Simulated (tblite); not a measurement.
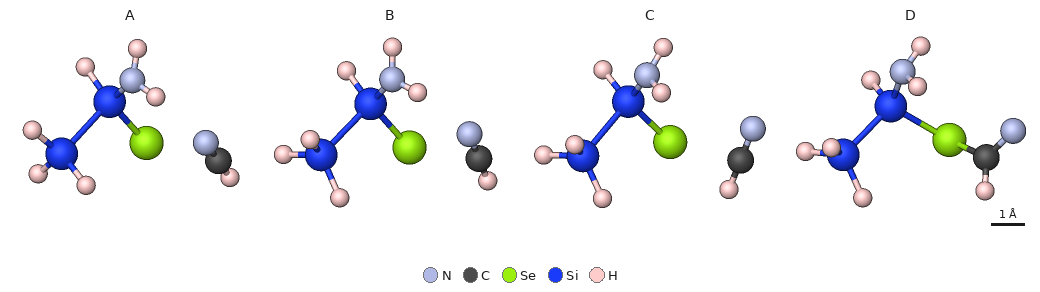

4 geometries from one relaxation of CH₇N₂SeSi₂ (multiplicity 2), in shuffled order. Style: ball-and-stick. Shown face on.

The calculation used tblite, GFN2-xTB geometry optimisation, gas phase. 

> Order the frames from highest to lowest energy.

D, C, B, A. They are steps 0, 37, 88, 177, at +140.6 kJ/mol, +11.9 kJ/mol, +1.51 kJ/mol relative to the last. The largest move after the best rigid fit is that of an N atom, 1.23 Å. By element the largest moves are N 1.23 Å, H 1.18 Å, Se 0.96 Å, C 0.58 Å, Si 0.22 Å. Some distances before and after: C–Se 1.899 → 3.385 Å, N–Se 2.789 → 3.858 Å, Si–Si 2.233 → 2.389 Å, C–N 1.291 → 1.139 Å. Bonds break, among them: C–Se (1.90 → 3.39 Å). Bond angles that change, for instance: N–C–H 119.5° → 179.6°, Si–N–H 108.4° → 120.9°, Se–Si–Si 109.6° → 99.5°. Among other motions, groups turn about Si–Si by about 60°. Over 177 geometry steps the energy falls by 140.6 kJ/mol. Cost: 2.1 s on 1 thread of Arm Neoverse N1 (shared host).
